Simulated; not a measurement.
**C$_{2}$HFO (charge +1, doublet): density, localisation and related maps**

Input file:

```
crystal:
  periodic: [false, false, false]
  atoms:
    - {symbol: C, position_ang: [0.069858, 0.480095, 0.967719]}
    - {symbol: C, position_ang: [-0.355955, 0.249274, -0.260476]}
    - {symbol: F, position_ang: [-1.141232, -0.122706, -1.155546]}
    - {symbol: O, position_ang: [0.866587, 0.773440, -0.270611]}
    - {symbol: H, position_ang: [0.279571, 0.611406, 2.023533]}
basis:
  gaussian:
    orbitals: def2-TZVPD
total_charge: 1
magnetization:
  spin_polarized: true
  initial_magnetization: 1
hamiltonian:
  xc: pbe0
output: {forces: true, orbitals: {seedname: orbitals}}
```

Launched as:

```sh
dft run input.yaml --threads 1 --pin off --max-ram 2610MiB --events-out events.jsonl --progress --plain --runs-dir runs
```

Geometry: B3LYP/6-31G*.

Theory: isolated molecule in a Gaussian basis; Kohn-Sham density functional theory, functional PBE0.

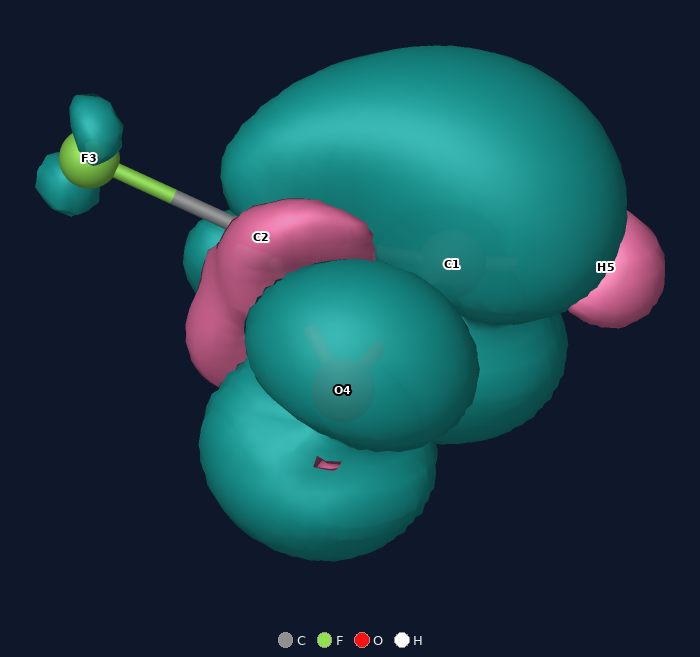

Figure 1. Isosurfaces of the spin density at +0.015 (teal) and −0.015 e/Å³ (pink), seen at an oblique angle.

> Which atoms carry the spin?

The unpaired spin (1 electron) lies mostly on C1 (about 0.5), O4 (about 0.4) and C2 (about 0.1), in electrons by Hirshfeld's partition.

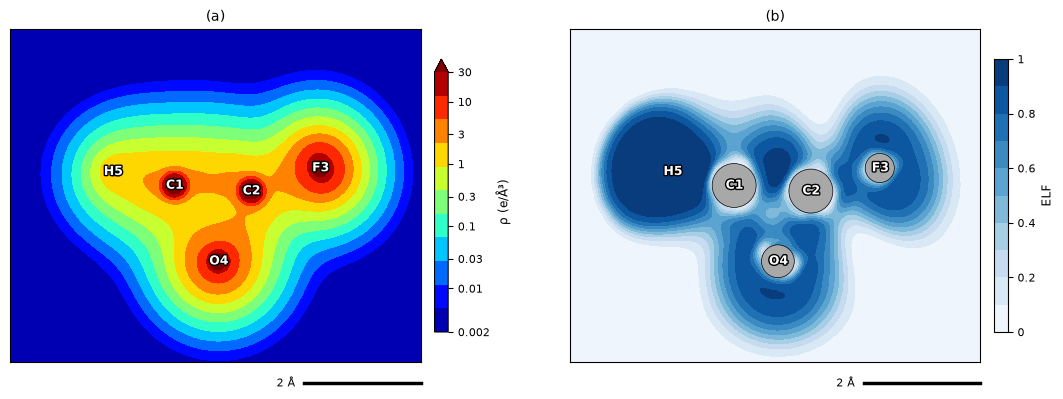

Figure 2. (a) electron density; (b) ELF on the molecular plane. Grey discs cover the atomic cores in the ELF map.

> Interpret the plot.

The section cuts through C, F, O and H sites. C–F (1.25 Å): ρ at the midpoint is about 3 e/Å³; the ELF peaks at about 0.85 between the atoms; a polar covalent bond. C–C (1.32 Å): the density is about 2.3 e/Å³ at the midpoint; the ELF peaks at about 0.90 between the atoms; a short, multiple covalent bond. C–O (1.33 Å): ρ at the midpoint is about 2.5 e/Å³, with its minimum of 2.2 e/Å³ about 0.5 Å from C; the ELF peaks at about 0.80 between the atoms, as expected for a shared but strongly polarised pair. C–H (1.08 Å): ρ at the midpoint is about 2.2 e/Å³; the ELF climbs to about 1 towards the hydrogen, as it does in any bond to H (an ordinary covalent bond to hydrogen). C–O (1.50 Å): the density is about 1.7 e/Å³ at the midpoint; the ELF peaks at about 0.75 between the atoms. The ELF also peaks beside O4 and F3, away from the bonds: non-bonding electrons, paired or unpaired.

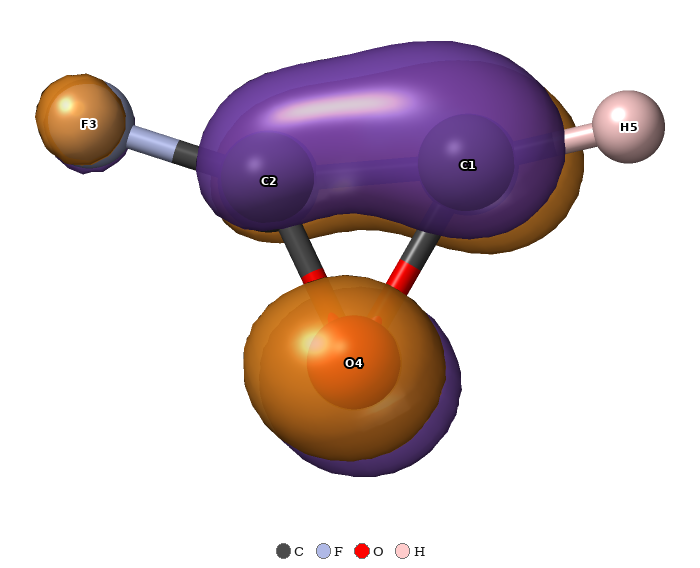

Figure 3. One frontier orbital at ±0.2 Å⁻³ᐟ² (orange and purple are the two phases), seen across its widest extent.

> Which orbital is it: HOMO (β) or LUMO (β)?

The LUMO (β), at −10.96 eV. Its weight (Hirshfeld) is mainly on O4 (about 40 %), C1 (about 35 %) and C2 (about 20 %); it changes sign across the molecular plane (π type); π-bonding across C1–C2; π-antibonding (a node) across C1–O4 and C2–O4.

The run behind this (5 atoms in its input) took 8.1 s on one thread of AMD EPYC 7R43 (Zen 3). The host was shared, and the program was a development build.
